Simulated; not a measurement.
```yaml
atoms:
  - { symbol: Cu, position_ang: [-0.0341, 0.0483, -2.5109] }
  - { symbol: N, position_ang: [-0.0501, 0.0530, -0.6596] }
  - { symbol: C, position_ang: [-0.7975, 0.7695, 0.2086] }
  - { symbol: C, position_ang: [-0.4654, 0.4396, 1.5405] }
  - { symbol: C, position_ang: [0.5346, -0.5254, 1.4378] }
  - { symbol: N, position_ang: [0.7490, -0.7235, 0.1092] }
  - { symbol: H, position_ang: [-1.5346, 1.4841, -0.1732] }
  - { symbol: H, position_ang: [-0.8965, 0.8498, 2.4585] }
  - { symbol: H, position_ang: [1.1006, -1.0771, 2.1956] }
  - { symbol: H, position_ang: [1.4078, -1.3566, -0.3463] }
  - { symbol: F, position_ang: [-0.0139, 0.0383, -4.2601] }
```

Geometry: PBE-D4/def2-SVP.

All numbers below come from an electronic-structure code, RKS PBE0-D4/def2-TZVP.

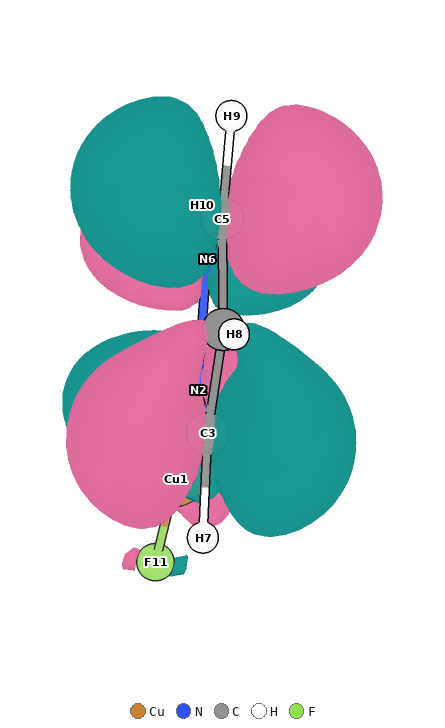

C₃H₄CuFN₂. One frontier orbital at ±0.1 Å⁻³ᐟ² (teal and pink are the two phases), seen at an oblique angle.

### Which orbital is it: HOMO or LUMO?

The LUMO, at −1.19 eV. By Hirshfeld shares it lies mainly on C5 (about 25 %), N2 (about 20 %), N6 (about 20 %), C3 (about 15 %) and C4 (about 5 %); it changes sign across the molecular plane (π type); π-bonding across C3–C4; π-antibonding (a node) across N2–C3, N2–N6, C4–C5 and C5–N6.

Time and hardware: the PBE0-D4/def2-TZVP single point behind this (11 atoms in its input) took 6 s of wall time on 4 threads of Intel Xeon at 2.7 GHz. Launch command: `dft run in.yaml --threads 4 --pin off --events-out ev --progress --plain --max-ram 4787MiB`. The host was shared, so the time is rough. The program was a development build.
